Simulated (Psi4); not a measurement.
## Excited-state calculation of SiF$_{2}$ (part 1 of 2)

SiF$_{2}$, computed with EOM-CC2/DZP, RHF (Psi4 1.11).

The geometry comes from this level: GFN2-xTB.

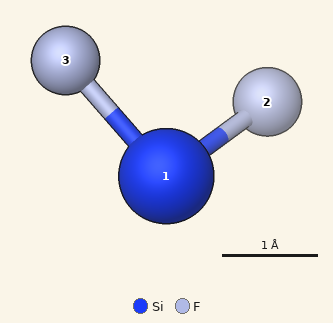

*The input geometry (ball-and-stick view, seen at an oblique angle; atoms are numbered from 1 in the order of the input).*

Bond lengths as drawn: F–Si 1.62 Å.

Input file (calc.in)
```
memory 1.6 GB

molecule system {
  0 1
  Si     0.004220    -0.007680    -0.744810
  F      1.165930    -0.017340     0.380560
  F     -1.170150     0.025020     0.364240
  symmetry c1
}

set {
  basis           DZP
  reference       rhf
  scf_type        pk
  roots_per_irrep [2]
  screening       csam
}

result, w = energy("eom-cc2", return_wfn=True)
```

Run on 1 thread of AMD EPYC (Zen 3), 64 GiB of memory available, shared host.

Command:
```bash
psi4 -n 1 calc.in calc.out
```

The program's output
```
Psi4 1.11 release

   => Loading Basis Set <=

    Name: DZP
    Role: ORBITAL
    Keyword: BASIS

         ---------------------------------------------------------
                                   SCF
                              RHF Reference
                        1 Threads,   1525 MiB Core
         ---------------------------------------------------------

  ==> Geometry <==

    Molecular point group: c1
    Full point group: Cs

    Geometry (in Angstrom), charge = 0, multiplicity = 1:

       Center              X                  Y                   Z               Mass
    ------------   -----------------  -----------------  -----------------  -----------------
         SI          -0.003765847938    -0.643477657112     0.000000000000    27.976926534650
         F           -1.165459227342     0.481950958505     0.000000000000    18.998403162730
         F            1.171004790839     0.465630108467    -0.000000000000    18.998403162730

  Running in c1 symmetry.

  Rotational constants: A =      0.83809  B =      0.32506  C =      0.23422 [cm^-1]
  Rotational constants: A =  25125.36196  B =   9745.19104  C =   7021.72553 [MHz]
  Nuclear repulsion =  100.838229127014060

  Charge       = 0
  Multiplicity = 1
  Electrons    = 32
  Nalpha       = 16
  Nbeta        = 16

  ==> Algorithm <==

  SCF Algorithm Type is PK.
  DIIS enabled.
  MOM disabled.
  Fractional occupation disabled.
  Guess Type is SAD.
  Energy threshold   = 1.00e-08
  Density threshold  = 1.00e-08
  Integral threshold = 1.00e-12

  ==> Primary Basis <==

  Basis Set: DZP
    Blend: DZP
    Number of shells: 25
    Number of basis functions: 56
    Number of Cartesian functions: 56
    Spherical Harmonics?: false
    Max angular momentum: 2

  ==> Integral Setup <==

  Using in-core PK algorithm.
   Calculation information:
      Number of atoms:                   3
      Number of AO shells:              25
      Number of primitives:             51
      Number of atomic orbitals:        56
      Number of basis functions:        56

      Integral cutoff                 1.00e-12
      Number of threads:                 1

  Performing in-core PK
  Using 2548812 doubles for integral storage.
  We computed 47403 shell quartets total.
  Whereas there are 52975 unique shell quartets.

  ==> DiskJK: Disk-Based J/K Matrices <==

    J tasked:                  Yes
    K tasked:                  Yes
    wK tasked:                  No
    Memory [MiB]:             1144
    Schwarz Cutoff:          1E-12

  Minimum eigenvalue in the overlap matrix is 1.3997182671E-03.
  Reciprocal condition number of the overlap matrix is 2.7609834902E-04.
    Using symmetric orthogonalization.

  ==> Pre-Iterations <==

  SCF Guess: Superposition of Atomic Densities via on-the-fly atomic UHF (no occupation information).

   -------------------------
    Irrep   Nso     Nmo
   -------------------------
     A         56      56
   -------------------------
    Total      56      56
   -------------------------

  ==> Iterations <==

                        Total Energy        Delta E     RMS |[F,P]|

   @RHF iter SAD:  -486.99305431895738   -4.86993e+02   0.00000e+00
   @RHF iter   1:  -487.88763104471167   -8.94577e-01   7.20479e-03 ADIIS/DIIS
   @RHF iter   2:  -487.92650323641249   -3.88722e-02   4.80167e-03 ADIIS/DIIS
   @RHF iter   3:  -487.94899562216654   -2.24924e-02   2.83977e-04 ADIIS/DIIS
   @RHF iter   4:  -487.94917720432102   -1.81582e-04   5.79560e-05 DIIS
   @RHF iter   5:  -487.94918828198695   -1.10777e-05   1.56592e-05 DIIS
   @RHF iter   6:  -487.94918932167832   -1.03969e-06   3.04625e-06 DIIS
   @RHF iter   7:  -487.94918935800274   -3.63244e-08   8.84431e-07 DIIS
   @RHF iter   8:  -487.94918935934038   -1.33764e-09   3.10167e-07 DIIS
   @RHF iter   9:  -487.94918935950511   -1.64732e-10   5.52843e-08 DIIS
   @RHF iter  10:  -487.94918935951330   -8.18545e-12   1.04613e-08 DIIS
   @RHF iter  11:  -487.94918935951421   -9.09495e-13   2.40337e-09 DIIS
  Energy and wave function converged.

  ==> Post-Iterations <==

    Orbital Energies [Eh]
    ---------------------

    Doubly Occupied:

       1A    -68.877338     2A    -26.285782     3A    -26.285262
       4A     -6.215406     5A     -4.316310     6A     -4.315950
       7A     -4.314744     8A     -1.602986     9A     -1.572683
      10A     -0.786904    11A     -0.705750    12A     -0.691076
      13A     -0.675815    14A     -0.640631    15A     -0.622480
      16A     -0.418549

    Virtual:

      17A      0.038551    18A      0.129589    19A      0.196895
      20A      0.407443    21A      0.507901    22A      0.607590
      23A      0.634773    24A      0.870241    25A      0.887245
      26A      0.888189    27A      0.972386    28A      1.000069
      29A      1.123052    30A      1.185033    31A      1.196941
      32A      1.205171    33A      1.229842    34A      1.348140
      35A      1.388270    36A      1.434356    37A      2.333944
      38A      2.339094    39A      2.340343    40A      2.349589
      41A      2.448204    42A      2.449501    43A      2.516849
      44A      2.570401    45A      3.015229    46A      3.160189
      47A      3.396453    48A      4.309630    49A      4.351850
      50A      5.217182    51A      5.417149    52A      5.545428
      53A      6.752939    54A     56.526695    55A     56.552967
      56A    147.696973

    Final Occupation by Irrep:
              A
    DOCC [    16 ]
    NA   [    16 ]
    NB   [    16 ]

  @RHF Final Energy:  -487.94918935951421

   => Energetics <=

    Nuclear Repulsion Energy =            100.8382291270140598
    One-Electron Energy =                -880.9195032268221439
    Two-Electron Energy =                 292.1320847402938625
    Total Energy =                       -487.9491893595142074

Computation Completed

Properties will be evaluated at   0.000000,   0.000000,   0.000000 [a0]

Properties computed using the SCF density matrix

 Multipole Moments:

 ------------------------------------------------------------------------------------
     Multipole            Electronic (a.u.)      Nuclear  (a.u.)        Total (a.u.)
 ------------------------------------------------------------------------------------

 L = 1.  Multiply by 2.5417464519 to convert [e a0] to [Debye]
 Dipole X            :          0.0036110           -0.0053135           -0.0017025
 Dipole Y            :          0.1057179           -0.9079333           -0.8022154
 Dipole Z            :          0.0000000            0.0000000            0.0000000
 Magnitude           :                                                    0.8022172

 ------------------------------------------------------------------------------------

	total time  =          1 seconds =       0.02 minutes
 MINTS: Wrapper to libmints.

   Calculation information:
      Number of threads:                 1
      Number of atoms:                   3
      Number of AO shells:              25
      Number of SO shells:              25
      Number of primitives:             51
      Number of atomic orbitals:        56
      Number of basis functions:        56

      Number of irreps:                  1
      Integral cutoff                 1.00e-12
      Number of functions per irrep: [  56 ]

 OEINTS: Overlap, kinetic, potential, dipole, and quadrupole integrals
         stored in file 35.

      Computing two-electron integrals...done
      Computed 629251 non-zero two-electron integrals.
        Stored in file 33.

	Wfn Parameters:
	--------------------
	Wavefunction         = CC2
	Number of irreps     = 1
	Number of MOs        = 56
	Number of active MOs = 56
	AO-Basis             = NONE
	Semicanonical        = false
	Reference            = RHF
	Print Level          = 1

	IRREP	# MOs	# FZDC	# DOCC	# SOCC	# VIRT	# FZVR
	-----	-----	------	------	------	------	------
	 A	   56	    0	    16	    0	    40	    0
	Transforming integrals...
	IWL integrals will be deleted.
	(OO|OO)...
	Presorting SO-basis two-electron integrals.
	Sorting File: SO Ints (nn|nn) nbuckets = 1
	Constructing frozen core operators
	Starting first half-transformation.
	Sorting half-transformed integrals.
	First half integral transformation complete.
	Starting second half-transformation.
	Two-electron integral transformation complete.
	(OO|OV)...
	Starting second half-transformation.
	Two-electron integral transformation complete.
	(OO|VV)...
	Starting second half-transformation.
	Two-electron integral transformation complete.
	(OV|OO)...
	Starting first half-transformation.
	Sorting half-transformed integrals.
	First half integral transformation complete.
	Starting second half-transformation.
	Two-electron integral transformation complete.
	(OV|OV)...
	Starting second half-transformation.
	Two-electron integral transformation complete.
	(OV|VV)...
	Starting second half-transformation.
	Two-electron integral transformation complete.
	(VV|OO)...
	Starting first half-transformation.
	Sorting half-transformed integrals.
	First half integral transformation complete.
	Starting second half-transformation.
	Two-electron integral transformation complete.
	(VV|OV)...
	Starting second half-transformation.
	Two-electron integral transformation complete.
	(VV|VV)...
	Starting second half-transformation.
	Two-electron integral transformation complete.
	Frozen core energy     =      0.00000000000000

	Size of irrep 0 of <ab|cd> integrals:      2.560 (MW) /     20.480 (MB)
	Total:                                     2.560 (MW) /     20.480 (MB)

	Size of irrep 0 of <ia|bc> integrals:      1.024 (MW) /      8.192 (MB)
	Total:                                     1.024 (MW) /      8.192 (MB)

	Size of irrep 0 of tijab amplitudes:       0.410 (MW) /      3.277 (MB)
	Total:                                     0.410 (MW) /      3.277 (MB)

	Nuclear Rep. energy          =    100.83822912701406
	SCF energy                   =   -487.94918935951421
	One-electron energy          =   -880.91950321243075
	Two-electron energy          =    292.13208472590350
	Reference energy             =   -487.94918935951318

	total time  =          1 seconds =       0.02 minutes
            **************************
            *                        *
            *        CCENERGY        *
            *                        *
            **************************

    Nuclear Rep. energy (wfn)     =  100.838229127014060
    SCF energy          (wfn)     = -487.949189359514207
    Reference energy    (file100) = -487.949189359513184

    Input parameters:
    -----------------
    Wave function   =     CC2
    Reference wfn   =     RHF
    Brueckner       =     No
    Memory (Mbytes) =     1600.0
    Maxiter         =     50
    R_Convergence   =     1.0e-07
    E_Convergence   =     1.0e-06
    Restart         =     Yes
    DIIS            =     Yes
    AO Basis        =     NONE
    ABCD            =     NEW
    Cache Level     =     2
    Cache Type      =     LOW
    Print Level     =     1
    Num. of threads =     1
    # Amps to Print =     10
    Print MP2 Amps? =     No
    Analyze T2 Amps =     No
    Print Pair Ener =     No
    Local CC        =     No
    SCS-MP2         =     False
    SCSN-MP2        =     False
    SCS-CCSD        =     False

MP2 correlation energy -0.5050233838330248
                Solving CC Amplitude Equations
                ------------------------------
  Iter             Energy              RMS        T1Diag      D1Diag    New D1Diag    D2Diag
  ----     ---------------------    ---------   ----------  ----------  ----------   --------
     0        -0.505023383833025    0.000e+00    0.000000    0.000000    0.000000    0.132163
     1        -0.503832957012346    6.129e-02    0.010834    0.040869    0.040869    0.132163
     2        -0.511741001556137    1.946e-02    0.011582    0.044878    0.044878    0.133485
     3        -0.514046497017560    1.345e-02    0.014695    0.059710    0.059710    0.134401
     4        -0.514077780770016    3.319e-03    0.015510    0.064086    0.064086    0.134478
     5        -0.514078314655494    1.036e-03    0.015657    0.065270    0.065270    0.134437
     6        -0.514082369958623    2.322e-04    0.015670    0.065458    0.065458    0.134420
     7        -0.514084641955748    8.098e-05    0.015676    0.065526    0.065526    0.134416
     8        -0.514084428547291    2.459e-05    0.015675    0.065537    0.065537    0.134416
     9        -0.514084392565818    6.361e-06    0.015675    0.065537    0.065537    0.134416
    10        -0.514084263791318    2.137e-06    0.015675    0.065538    0.065538    0.134416
    11        -0.514084289927757    6.814e-07    0.015675    0.065538    0.065538    0.134416
    12        -0.514084285710007    2.228e-07    0.015675    0.065539    0.065539    0.134416
    13        -0.514084288168597    8.305e-08    0.015675    0.065539    0.065539    0.134416

    Iterations converged.
```

Cost: the Psi4 run behind this (3 atoms in its input) took 17 s on one thread of AMD EPYC 7R43 (Zen 3). The machine was shared with other jobs, which can slow a run.
